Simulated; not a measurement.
# The potential step between two gates: 1T-ZrS2 under arsenene, AC

Two oppositely charged gates put a neutral stack in a displacement field D. The voltage between them is D/ε₀ times an electrical distance, shorter than the real one because the stack screens.

Set-up. Plane waves with PAW datasets (the program's set soft_2), PBEsol-D3(BJ); isolated slab, charged sheets 4 Å from the outer atoms behind model barriers, atoms held. Voltages count from the uncharged case.

```tsv
run	D/ε₀ (V/nm)	step in an electron's potential, upper less lower gate (eV)
run 1	0.000	0.000
run 2	0.543	0.353
run 3	1.086	0.704
run 4	2.171	1.404
run 5	4.343	?
```

Q: Estimate the withheld value from the rows shown.

A least-squares line through the 4 rows shown has slope 0.6465 and intercept 0.0011; no row lies more than 0.001 eV off it. The size of the slope, 0.646 nm, is the electrical distance; the sheets are 1.559 nm apart, and screening reaches beyond the outer atoms. At 4.343 it gives 0.6465 × 4.343 + 0.0011 = 2.809 eV, beyond the rows fitted. Rounding and scatter of the rows alone allow about ±0.003 eV there.

The run itself gives 2.793 eV: a miss of −0.016 eV, or 0.6 % of the value. Screening stays linear to within 1 % over this range.

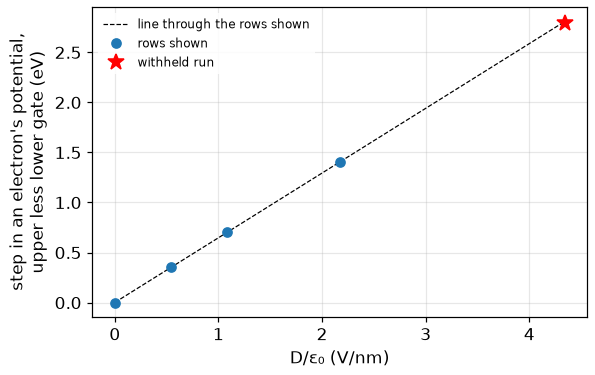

The fit and the withheld run.

**Limits.** The gates are model sheets, not atoms.

Measured cost of this study's runs, whether or not they are used above (PBEsol-D3(BJ), ZrAs2S2, 5 atoms, cutoff 420 eV), all on 8 threads of Arm Neoverse V2, shared host:

| run | k-mesh | runs | wall time |
| --- | --- | --- | --- |
| cell relaxation | 12×12×1 | 1 | 37 s |
| SCF, bands and DOS | 48×48×1 | 3 | 73 to 77 s each |
| SCF and bands | 48×48×1 | 2 | 72 to 78 s each |

[Logs are printed without paths, hosts, clocks, repeated set-up lines and the standing remarks that a program may print on its own settings, such as how far it seeks lower states.]
